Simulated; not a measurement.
# Run report: C3H9FSi2, molecular dynamics (part 1 of 5)

The run: molecular dynamics of C3H9FSi2, SMILES CC1[SiH2][SiH2]C1F. Method and program: RKS PBE0-D4/STO-3G.

It belongs to a series of runs on one base structure; here: dynamics from the start. Figures and captions count atoms from 1; the log counts them from 0 in places.

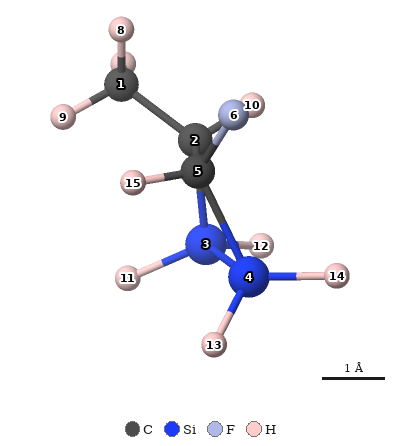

Figure 1. The input geometry (ball-and-stick view, seen at an oblique angle; atoms are numbered from 1 in the order of the input). Bond lengths as drawn: C–C 1.54 to 1.59 Å, C–F 1.40 Å, C–H 1.10 to 1.12 Å, C–Si 1.90 to 1.93 Å, H–Si 1.44 to 1.45 Å and Si–Si 2.23 Å.

Summary

| quantity | value |
| --- | --- |
| outcome | finished |
| mean temperature over the second half | 328 K |
| trajectory | 100 steps, 50 fs |
| ensemble | nve |
| temperature in the input | 700.0 K |
| time step | 0.5 fs |
| potential energy (last step) | −21457.2999 eV |
| mean-field energy (last step) | −21456.9734 eV |
| largest force (length of the vector) (last step) | 3.542 eV/Å |
| hardware | 1 thread of Arm Neoverse V1, 24 GiB of memory available, shared host |
| wall time | 6.9 min |
| peak memory | 0.13 GiB |

Remarks

So short a trajectory is not equilibrated.

Input
```yaml
crystal:
  periodic: [false, false, false]
  atoms:
    - { symbol: C, position_ang: [0.312127, 0.820657, 1.77972] }
    - { symbol: C, position_ang: [-0.352627, 0.095691, 0.593295] }
    - { symbol: Si, position_ang: [0.35077, -1.557897, -0.030574] }
    - { symbol: Si, position_ang: [-0.192228, -0.62187, -1.977346] }
    - { symbol: C, position_ang: [-0.281816, 0.896062, -0.783858] }
    - { symbol: F, position_ang: [-1.29413, 1.849778, -0.926805] }
    - { symbol: H, position_ang: [0.219826, 0.234531, 2.704407] }
    - { symbol: H, position_ang: [-0.156225, 1.799693, 1.953641] }
    - { symbol: H, position_ang: [1.381081, 0.987742, 1.590697] }
    - { symbol: H, position_ang: [-1.420107, -0.049262, 0.824178] }
    - { symbol: H, position_ang: [1.763617, -1.696128, 0.238353] }
    - { symbol: H, position_ang: [-0.338029, -2.730904, 0.457465] }
    - { symbol: H, position_ang: [0.757659, -0.498641, -3.060452] }
    - { symbol: H, position_ang: [-1.478792, -0.993745, -2.520399] }
    - { symbol: H, position_ang: [0.706974, 1.413492, -0.813024] }
basis:
  gaussian: { orbitals: STO-3G }
hamiltonian:
  xc: pbe0
  dispersion: d4
md:
  timestep: 0.5
  n_steps: 100
  ensemble: nve
  temperature: 700.0
  initial_velocities: maxwell_boltzmann
  seed: 234044
  masses: [{ species: H, mass: 2.014 }]
```

Launch command:
```bash
dft run input.yaml --threads 1 --pin off --max-ram 2048MiB --backend cpu --events-out ev --progress --plain --runs-dir out
```

The program's output
```
Engine: dft, aarch64-unknown-linux-gnu
Functional definition: PBE0
  parameter a = 0.25
  parameter kappa = 0.804
  parameter beta = 0.06672455060314922
  exchange = (1 - a)*pbe_x(kappa = kappa, mu = beta*pi^2/3) + a*exact_x
  correlation = pbe_c(beta = beta)
668 factors; integrals over basis functions are off by at most 1.5e-5 eV
mean field evaluation 1: about -21456.4575 eV, gradient 1.8e1 eV
mean field evaluation 2: about -21456.9128 eV, gradient 1.6e1 eV
mean field evaluation 4: about -21457.6774 eV, gradient 6.0e-1 eV
mean field evaluation 8: about -21457.6249 eV, gradient 1.5e-2 eV
mean field -21457.62488403 eV, -788.5531699875 hartree, gradient 2.3e-5 eV, S^2 0.000000; 0 other end points of the search recorded, 0 dependent functions left out
the calculation of the forces begins
reference -21457.62490305 eV, -788.5531706867 hartree; 32, 32 occupied and 15, 15 virtual orbitals, 668 factors
md step     0: t =     0.00 fs  T =   700.0 K  F+E_penalty+E_count = -21457.95232010 eV  E_kin = 1.176266 eV  conserved = -21456.77605411 eV  (22 SCF iters)
these checks for a lower state are left out or cut short: starts, cluster_reference, orbital_swaps, neighbouring_geometries, increment
668 factors; integrals over basis functions are off by at most 1.4e-5 eV
mean field evaluation 16: about -21457.6516 eV, gradient 2.3e-3 eV
mean field -21457.60037785 eV, -788.5522694020 hartree, gradient 2.3e-5 eV, S^2 0.000000; 0 other end points of the search recorded, 0 dependent functions left out
the calculation of the forces begins
reference -21457.60039685 eV, -788.5522701005 hartree; 32, 32 occupied and 15, 15 virtual orbitals, 668 factors
md step     1: t =     0.50 fs  T =   685.6 K  F+E_penalty+E_count = -21457.92796909 eV  E_kin = 1.152027 eV  conserved = -21456.77594207 eV  (25 SCF iters)
[... from here on the SCF iterations and repeated set-up lines of each step are left out, up to the last step ...]
md step     2: t =     1.00 fs  T =   644.3 K  F+E_penalty+E_count = -21457.85792383 eV  E_kin = 1.082661 eV  conserved = -21456.77526317 eV  (25 SCF iters)
md step     3: t =     1.50 fs  T =   582.8 K  F+E_penalty+E_count = -21457.75340601 eV  E_kin = 0.979303 eV  conserved = -21456.77410312 eV  (25 SCF iters)
md step     4: t =     2.00 fs  T =   511.9 K  F+E_penalty+E_count = -21457.63289921 eV  E_kin = 0.860163 eV  conserved = -21456.77273580 eV  (25 SCF iters)
md step     5: t =     2.50 fs  T =   444.1 K  F+E_penalty+E_count = -21457.51784463 eV  E_kin = 0.746283 eV  conserved = -21456.77156171 eV  (25 SCF iters)
md step     6: t =     3.00 fs  T =   390.1 K  F+E_penalty+E_count = -21457.42653255 eV  E_kin = 0.655587 eV  conserved = -21456.77094538 eV  (25 SCF iters)
md step     7: t =     3.50 fs  T =   355.6 K  F+E_penalty+E_count = -21457.36862288 eV  E_kin = 0.597589 eV  conserved = -21456.77103386 eV  (25 SCF iters)
md step     8: t =     4.00 fs  T =   339.9 K  F+E_penalty+E_count = -21457.34291829 eV  E_kin = 0.571232 eV  conserved = -21456.77168604 eV  (25 SCF iters)
md step     9: t =     4.50 fs  T =   337.3 K  F+E_penalty+E_count = -21457.33940920 eV  E_kin = 0.566841 eV  conserved = -21456.77256799 eV  (25 SCF iters)
md step    10: t =     5.00 fs  T =   339.8 K  F+E_penalty+E_count = -21457.34425992 eV  E_kin = 0.570928 eV  conserved = -21456.77333149 eV  (26 SCF iters)
md step    11: t =     5.50 fs  T =   340.0 K  F+E_penalty+E_count = -21457.34512232 eV  E_kin = 0.571364 eV  conserved = -21456.77375871 eV  (26 SCF iters)
md step    12: t =     6.00 fs  T =   333.7 K  F+E_penalty+E_count = -21457.33462112 eV  E_kin = 0.560821 eV  conserved = -21456.77379982 eV  (26 SCF iters)
md step    13: t =     6.50 fs  T =   320.0 K  F+E_penalty+E_count = -21457.31132685 eV  E_kin = 0.537796 eV  conserved = -21456.77353089 eV  (26 SCF iters)
md step    14: t =     7.00 fs  T =   300.9 K  F+E_penalty+E_count = -21457.27876097 eV  E_kin = 0.505678 eV  conserved = -21456.77308285 eV  (26 SCF iters)
md step    15: t =     7.50 fs  T =   280.2 K  F+E_penalty+E_count = -21457.24345428 eV  E_kin = 0.470867 eV  conserved = -21456.77258711 eV  (26 SCF iters)
md step    16: t =     8.00 fs  T =   262.3 K  F+E_penalty+E_count = -21457.21291642 eV  E_kin = 0.440771 eV  conserved = -21456.77214584 eV  (26 SCF iters)
md step    17: t =     8.50 fs  T =   251.2 K  F+E_penalty+E_count = -21457.19399957 eV  E_kin = 0.422176 eV  conserved = -21456.77182371 eV  (22 SCF iters)
md step    18: t =     9.00 fs  T =   250.0 K  F+E_penalty+E_count = -21457.19180431 eV  E_kin = 0.420150 eV  conserved = -21456.77165455 eV  (26 SCF iters)
md step    19: t =     9.50 fs  T =   260.3 K  F+E_penalty+E_count = -21457.20907095 eV  E_kin = 0.437421 eV  conserved = -21456.77165008 eV  (26 SCF iters)
md step    20: t =    10.00 fs  T =   282.2 K  F+E_penalty+E_count = -21457.24593417 eV  E_kin = 0.474127 eV  conserved = -21456.77180755 eV  (26 SCF iters)
md step    21: t =    10.50 fs  T =   314.1 K  F+E_penalty+E_count = -21457.29992783 eV  E_kin = 0.527811 eV  conserved = -21456.77211697 eV  (26 SCF iters)
md step    22: t =    11.00 fs  T =   353.3 K  F+E_penalty+E_count = -21457.36616267 eV  E_kin = 0.593605 eV  conserved = -21456.77255777 eV  (26 SCF iters)
md step    23: t =    11.50 fs  T =   395.5 K  F+E_penalty+E_count = -21457.43768465 eV  E_kin = 0.664591 eV  conserved = -21456.77309406 eV  (26 SCF iters)
md step    24: t =    12.00 fs  T =   435.9 K  F+E_penalty+E_count = -21457.50607568 eV  E_kin = 0.732405 eV  conserved = -21456.77367117 eV  (26 SCF iters)
md step    25: t =    12.50 fs  T =   469.0 K  F+E_penalty+E_count = -21457.56238249 eV  E_kin = 0.788176 eV  conserved = -21456.77420641 eV  (26 SCF iters)
md step    26: t =    13.00 fs  T =   490.3 K  F+E_penalty+E_count = -21457.59845599 eV  E_kin = 0.823864 eV  conserved = -21456.77459195 eV  (26 SCF iters)
md step    27: t =    13.50 fs  T =   496.3 K  F+E_penalty+E_count = -21457.60864041 eV  E_kin = 0.833928 eV  conserved = -21456.77471202 eV  (25 SCF iters)
md step    28: t =    14.00 fs  T =   486.2 K  F+E_penalty+E_count = -21457.59151804 eV  E_kin = 0.817035 eV  conserved = -21456.77448326 eV  (25 SCF iters)
md step    29: t =    14.50 fs  T =   462.5 K  F+E_penalty+E_count = -21457.55110457 eV  E_kin = 0.777199 eV  conserved = -21456.77390578 eV  (25 SCF iters)
md step    30: t =    15.00 fs  T =   430.6 K  F+E_penalty+E_count = -21457.49672009 eV  E_kin = 0.723618 eV  conserved = -21456.77310231 eV  (25 SCF iters)
md step    31: t =    15.50 fs  T =   397.9 K  F+E_penalty+E_count = -21457.44098011 eV  E_kin = 0.668667 eV  conserved = -21456.77231334 eV  (24 SCF iters)
md step    32: t =    16.00 fs  T =   371.5 K  F+E_penalty+E_count = -21457.39609921 eV  E_kin = 0.624289 eV  conserved = -21456.77181012 eV  (25 SCF iters)
md step    33: t =    16.50 fs  T =   355.9 K  F+E_penalty+E_count = -21457.36979344 eV  E_kin = 0.598025 eV  conserved = -21456.77176810 eV  (25 SCF iters)
md step    34: t =    17.00 fs  T =   351.4 K  F+E_penalty+E_count = -21457.36265796 eV  E_kin = 0.590486 eV  conserved = -21456.77217220 eV  (27 SCF iters)
md step    35: t =    17.50 fs  T =   354.4 K  F+E_penalty+E_count = -21457.36838484 eV  E_kin = 0.595558 eV  conserved = -21456.77282638 eV  (22 SCF iters)
md step    36: t =    18.00 fs  T =   359.0 K  F+E_penalty+E_count = -21457.37669178 eV  E_kin = 0.603232 eV  conserved = -21456.77345950 eV  (27 SCF iters)
md step    37: t =    18.50 fs  T =   359.2 K  F+E_penalty+E_count = -21457.37743342 eV  E_kin = 0.603582 eV  conserved = -21456.77385165 eV  (27 SCF iters)
md step    38: t =    19.00 fs  T =   351.2 K  F+E_penalty+E_count = -21457.36402624 eV  E_kin = 0.590122 eV  conserved = -21456.77390396 eV  (27 SCF iters)
md step    39: t =    19.50 fs  T =   334.1 K  F+E_penalty+E_count = -21457.33506542 eV  E_kin = 0.561421 eV  conserved = -21456.77364431 eV  (27 SCF iters)
md step    40: t =    20.00 fs  T =   310.0 K  F+E_penalty+E_count = -21457.29404089 eV  E_kin = 0.520862 eV  conserved = -21456.77317874 eV  (27 SCF iters)
md step    41: t =    20.50 fs  T =   282.8 K  F+E_penalty+E_count = -21457.24779483 eV  E_kin = 0.475157 eV  conserved = -21456.77263744 eV  (27 SCF iters)
md step    42: t =    21.00 fs  T =   257.3 K  F+E_penalty+E_count = -21457.20452424 eV  E_kin = 0.432386 eV  conserved = -21456.77213800 eV  (27 SCF iters)
md step    43: t =    21.50 fs  T =   238.1 K  F+E_penalty+E_count = -21457.17194452 eV  E_kin = 0.400182 eV  conserved = -21456.77176253 eV  (27 SCF iters)
md step    44: t =    22.00 fs  T =   228.8 K  F+E_penalty+E_count = -21457.15595791 eV  E_kin = 0.384405 eV  conserved = -21456.77155312 eV  (26 SCF iters)
md step    45: t =    22.50 fs  T =   231.1 K  F+E_penalty+E_count = -21457.15991076 eV  E_kin = 0.388389 eV  conserved = -21456.77152185 eV  (26 SCF iters)
md step    46: t =    23.00 fs  T =   245.6 K  F+E_penalty+E_count = -21457.18434871 eV  E_kin = 0.412689 eV  conserved = -21456.77165978 eV  (26 SCF iters)
md step    47: t =    23.50 fs  T =   270.9 K  F+E_penalty+E_count = -21457.22712403 eV  E_kin = 0.455178 eV  conserved = -21456.77194633 eV  (26 SCF iters)
md step    48: t =    24.00 fs  T =   304.3 K  F+E_penalty+E_count = -21457.28371018 eV  E_kin = 0.511356 eV  conserved = -21456.77235428 eV  (26 SCF iters)
md step    49: t =    24.50 fs  T =   342.1 K  F+E_penalty+E_count = -21457.34764289 eV  E_kin = 0.574792 eV  conserved = -21456.77285136 eV  (26 SCF iters)
md step    50: t =    25.00 fs  T =   379.5 K  F+E_penalty+E_count = -21457.41107882 eV  E_kin = 0.637684 eV  conserved = -21456.77339467 eV  (26 SCF iters)
md step    51: t =    25.50 fs  T =   411.6 K  F+E_penalty+E_count = -21457.46553325 eV  E_kin = 0.691609 eV  conserved = -21456.77392381 eV  (26 SCF iters)
md step    52: t =    26.00 fs  T =   433.5 K  F+E_penalty+E_count = -21457.50287757 eV  E_kin = 0.728519 eV  conserved = -21456.77435867 eV  (23 SCF iters)
md step    53: t =    26.50 fs  T =   441.6 K  F+E_penalty+E_count = -21457.51662589 eV  E_kin = 0.742021 eV  conserved = -21456.77460464 eV  (26 SCF iters)
md step    54: t =    27.00 fs  T =   433.7 K  F+E_penalty+E_count = -21457.50341215 eV  E_kin = 0.728842 eV  conserved = -21456.77457059 eV  (26 SCF iters)
md step    55: t =    27.50 fs  T =   410.7 K  F+E_penalty+E_count = -21457.46435127 eV  E_kin = 0.690148 eV  conserved = -21456.77420278 eV  (26 SCF iters)
md step    56: t =    28.00 fs  T =   376.2 K  F+E_penalty+E_count = -21457.40575330 eV  E_kin = 0.632223 eV  conserved = -21456.77353019 eV  (26 SCF iters)
md step    57: t =    28.50 fs  T =   336.7 K  F+E_penalty+E_count = -21457.33855471 eV  E_kin = 0.565864 eV  conserved = -21456.77269078 eV  (26 SCF iters)
md step    58: t =    29.00 fs  T =   300.0 K  F+E_penalty+E_count = -21457.27609775 eV  E_kin = 0.504184 eV  conserved = -21456.77191415 eV  (26 SCF iters)
md step    59: t =    29.50 fs  T =   273.2 K  F+E_penalty+E_count = -21457.23058017 eV  E_kin = 0.459138 eV  conserved = -21456.77144238 eV  (26 SCF iters)
md step    60: t =    30.00 fs  T =   260.6 K  F+E_penalty+E_count = -21457.20938724 eV  E_kin = 0.437969 eV  conserved = -21456.77141863 eV  (26 SCF iters)
md step    61: t =    30.50 fs  T =   262.5 K  F+E_penalty+E_count = -21457.21294433 eV  E_kin = 0.441131 eV  conserved = -21456.77181323 eV  (26 SCF iters)
md step    62: t =    31.00 fs  T =   275.4 K  F+E_penalty+E_count = -21457.23515491 eV  E_kin = 0.462711 eV  conserved = -21456.77244383 eV  (26 SCF iters)
md step    63: t =    31.50 fs  T =   293.4 K  F+E_penalty+E_count = -21457.26614366 eV  E_kin = 0.493072 eV  conserved = -21456.77307139 eV  (26 SCF iters)
md step    64: t =    32.00 fs  T =   310.9 K  F+E_penalty+E_count = -21457.29588787 eV  E_kin = 0.522378 eV  conserved = -21456.77350947 eV  (26 SCF iters)
md step    65: t =    32.50 fs  T =   323.4 K  F+E_penalty+E_count = -21457.31713193 eV  E_kin = 0.543452 eV  conserved = -21456.77367994 eV  (26 SCF iters, 3 dispersion substeps)
md step    66: t =    33.00 fs  T =   329.1 K  F+E_penalty+E_count = -21457.32669659 eV  E_kin = 0.553090 eV  conserved = -21456.77360678 eV  (25 SCF iters, 3 dispersion substeps)
md step    67: t =    33.50 fs  T =   328.4 K  F+E_penalty+E_count = -21457.32521460 eV  E_kin = 0.551838 eV  conserved = -21456.77337620 eV  (25 SCF iters, 3 dispersion substeps)
md step    68: t =    34.00 fs  T =   323.0 K  F+E_penalty+E_count = -21457.31589150 eV  E_kin = 0.542807 eV  conserved = -21456.77308405 eV  (26 SCF iters, 3 dispersion substeps)
md step    69: t =    34.50 fs  T =   315.5 K  F+E_penalty+E_count = -21457.30303326 eV  E_kin = 0.530226 eV  conserved = -21456.77280766 eV  (26 SCF iters, 3 dispersion substeps)
md step    70: t =    35.00 fs  T =   308.4 K  F+E_penalty+E_count = -21457.29084241 eV  E_kin = 0.518254 eV  conserved = -21456.77258886 eV  (23 SCF iters, 3 dispersion substeps)
md step    71: t =    35.50 fs  T =   303.7 K  F+E_penalty+E_count = -21457.28270815 eV  E_kin = 0.510266 eV  conserved = -21456.77244221 eV  (26 SCF iters, 3 dispersion substeps)
md step    72: t =    36.00 fs  T =   302.6 K  F+E_penalty+E_count = -21457.28092123 eV  E_kin = 0.508554 eV  conserved = -21456.77236712 eV  (26 SCF iters, 3 dispersion substeps)
md step    73: t =    36.50 fs  T =   306.0 K  F+E_penalty+E_count = -21457.28663290 eV  E_kin = 0.514271 eV  conserved = -21456.77236216 eV  (26 SCF iters, 3 dispersion substeps)
md step    74: t =    37.00 fs  T =   313.9 K  F+E_penalty+E_count = -21457.29986869 eV  E_kin = 0.527441 eV  conserved = -21456.77242807 eV  (26 SCF iters, 3 dispersion substeps)
md step    75: t =    37.50 fs  T =   325.5 K  F+E_penalty+E_count = -21457.31951940 eV  E_kin = 0.546952 eV  conserved = -21456.77256712 eV  (26 SCF iters, 3 dispersion substeps)
md step    76: t =    38.00 fs  T =   339.5 K  F+E_penalty+E_count = -21457.34332975 eV  E_kin = 0.570554 eV  conserved = -21456.77277527 eV  (26 SCF iters, 3 dispersion substeps)
md step    77: t =    38.50 fs  T =   354.1 K  F+E_penalty+E_count = -21457.36799292 eV  E_kin = 0.594958 eV  conserved = -21456.77303516 eV  (26 SCF iters, 3 dispersion substeps)
md step    78: t =    39.00 fs  T =   366.7 K  F+E_penalty+E_count = -21457.38946914 eV  E_kin = 0.616160 eV  conserved = -21456.77330870 eV  (27 SCF iters, 3 dispersion substeps)
md step    79: t =    39.50 fs  T =   375.0 K  F+E_penalty+E_count = -21457.40361278 eV  E_kin = 0.630077 eV  conserved = -21456.77353558 eV  (27 SCF iters, 3 dispersion substeps)
md step    80: t =    40.00 fs  T =   377.0 K  F+E_penalty+E_count = -21457.40710135 eV  E_kin = 0.633453 eV  conserved = -21456.77364797 eV  (27 SCF iters, 3 dispersion substeps)
md step    81: t =    40.50 fs  T =   371.9 K  F+E_penalty+E_count = -21457.39849062 eV  E_kin = 0.624906 eV  conserved = -21456.77358497 eV  (27 SCF iters, 3 dispersion substeps)
md step    82: t =    41.00 fs  T =   360.5 K  F+E_penalty+E_count = -21457.37909220 eV  E_kin = 0.605766 eV  conserved = -21456.77332598 eV  (27 SCF iters, 3 dispersion substeps)
md step    83: t =    41.50 fs  T =   345.3 K  F+E_penalty+E_count = -21457.35321024 eV  E_kin = 0.580292 eV  conserved = -21456.77291846 eV  (27 SCF iters, 3 dispersion substeps)
md step    84: t =    42.00 fs  T =   330.2 K  F+E_penalty+E_count = -21457.32733593 eV  E_kin = 0.554850 eV  conserved = -21456.77248633 eV  (27 SCF iters, 3 dispersion substeps)
md step    85: t =    42.50 fs  T =   319.0 K  F+E_penalty+E_count = -21457.30822281 eV  E_kin = 0.536029 eV  conserved = -21456.77219378 eV  (27 SCF iters, 3 dispersion substeps)
md step    86: t =    43.00 fs  T =   314.3 K  F+E_penalty+E_count = -21457.30038695 eV  E_kin = 0.528213 eV  conserved = -21456.77217420 eV  (26 SCF iters, 3 dispersion substeps)
md step    87: t =    43.50 fs  T =   316.4 K  F+E_penalty+E_count = -21457.30412083 eV  E_kin = 0.531667 eV  conserved = -21456.77245363 eV  (26 SCF iters, 3 dispersion substeps)
md step    88: t =    44.00 fs  T =   322.7 K  F+E_penalty+E_count = -21457.31513388 eV  E_kin = 0.542210 eV  conserved = -21456.77292369 eV  (23 SCF iters, 3 dispersion substeps)
md step    89: t =    44.50 fs  T =   329.0 K  F+E_penalty+E_count = -21457.32618805 eV  E_kin = 0.552797 eV  conserved = -21456.77339055 eV  (26 SCF iters, 3 dispersion substeps)
md step    90: t =    45.00 fs  T =   331.1 K  F+E_penalty+E_count = -21457.33001617 eV  E_kin = 0.556348 eV  conserved = -21456.77366847 eV  (26 SCF iters, 3 dispersion substeps)
md step    91: t =    45.50 fs  T =   326.4 K  F+E_penalty+E_count = -21457.32215905 eV  E_kin = 0.548503 eV  conserved = -21456.77365640 eV  (26 SCF iters, 3 dispersion substeps)
md step    92: t =    46.00 fs  T =   314.9 K  F+E_penalty+E_count = -21457.30254011 eV  E_kin = 0.529171 eV  conserved = -21456.77336912 eV  (26 SCF iters, 3 dispersion substeps)
md step    93: t =    46.50 fs  T =   299.0 K  F+E_penalty+E_count = -21457.27530627 eV  E_kin = 0.502392 eV  conserved = -21456.77291468 eV  (26 SCF iters, 3 dispersion substeps)
md step    94: t =    47.00 fs  T =   282.6 K  F+E_penalty+E_count = -21457.24723475 eV  E_kin = 0.474793 eV  conserved = -21456.77244129 eV  (26 SCF iters, 3 dispersion substeps)
md step    95: t =    47.50 fs  T =   269.8 K  F+E_penalty+E_count = -21457.22547298 eV  E_kin = 0.453389 eV  conserved = -21456.77208382 eV  (25 SCF iters, 3 dispersion substeps)
md step    96: t =    48.00 fs  T =   264.0 K  F+E_penalty+E_count = -21457.21546027 eV  E_kin = 0.443538 eV  conserved = -21456.77192182 eV  (25 SCF iters, 3 dispersion substeps)
md step    97: t =    48.50 fs  T =   266.4 K  F+E_penalty+E_count = -21457.21967599 eV  E_kin = 0.447713 eV  conserved = -21456.77196344 eV  (25 SCF iters)
md step    98: t =    49.00 fs  T =   276.9 K  F+E_penalty+E_count = -21457.23745499 eV  E_kin = 0.465295 eV  conserved = -21456.77216029 eV  (25 SCF iters)
md step    99: t =    49.50 fs  T =   293.5 K  F+E_penalty+E_count = -21457.26568110 eV  E_kin = 0.493242 eV  conserved = -21456.77243929 eV  (25 SCF iters)
these checks for a lower state are left out or cut short: starts, cluster_reference, orbital_swaps, neighbouring_geometries, increment
668 factors; integrals over basis functions are off by at most 2.8e-5 eV
mean field -21456.97342262 eV, -788.5292292222 hartree, gradient 2.6e-5 eV, S^2 0.000000; 0 other end points of the search recorded, 0 dependent functions left out
the calculation of the forces begins
reference -21456.97344138 eV, -788.5292299118 hartree; 32, 32 occupied and 15, 15 virtual orbitals, 668 factors
668 factors; integrals over basis functions are off by at most 2.8e-5 eV
mean field evaluation 800: about -21456.9734 eV, gradient 2.8e-2 eV
mean field -21456.97342262 eV, -788.5292292222 hartree, gradient 2.6e-5 eV, S^2 0.000000; 1 other end points of the search recorded, 0 dependent functions left out
the calculation of the forces begins
reference -21456.97344138 eV, -788.5292299118 hartree; 32, 32 occupied and 15, 15 virtual orbitals, 668 factors
md step   100: t =    50.00 fs  T =   313.7 K  F+E_penalty+E_count = -21457.29990366 eV  E_kin = 0.527173 eV  conserved = -21456.77273031 eV  (23 SCF iters)
```
